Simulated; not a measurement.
# Relaxation around K on the B site in BN

K on the B site in BN, a crystal with space group F4̄3m: neutral, in a supercell of 128 atoms whose total spin moment was set to 2 μB. The atoms were relaxed with r²SCAN.

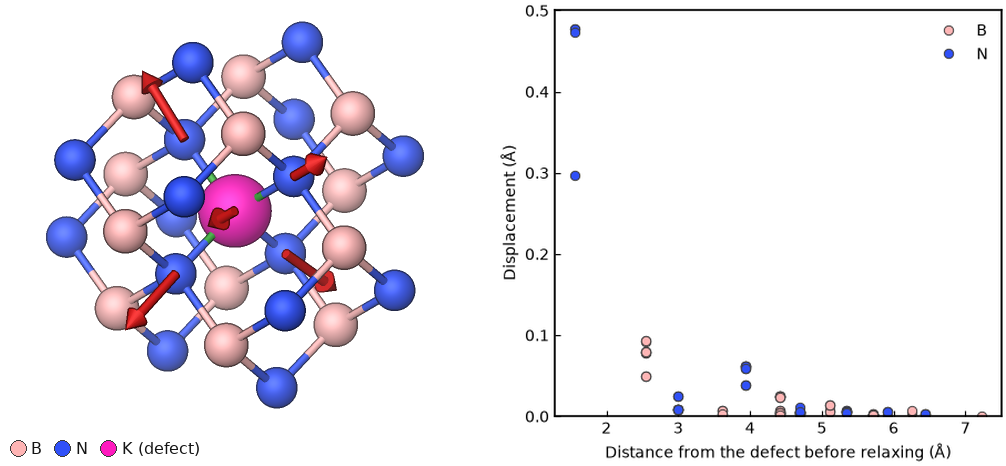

Left: the surroundings of the defect before relaxing, with arrows 3 times as long as the displacements. Right: how far each other atom moves.

The nearest neighbours of the K atom are four N. Their distance from it grows from 1.56 to 2.01 Å on average. They don't all do so alike: afterwards they lie between 1.97 and 2.10 Å away. K itself leaves the site's centre by 0.24 Å. The largest displacement of another atom is 0.48 Å; beyond 5.1 Å, half the shortest distance between a defect and its periodic image, no atom moves by more than 0.01 Å.

Cost of the run (relaxation of atoms, r2SCAN, spin-polarised, KB63N64, 128 atoms, k-mesh 1×1×1, cutoff 500 eV): 12 min of wall time on 4 threads of Arm Neoverse V1, shared host.
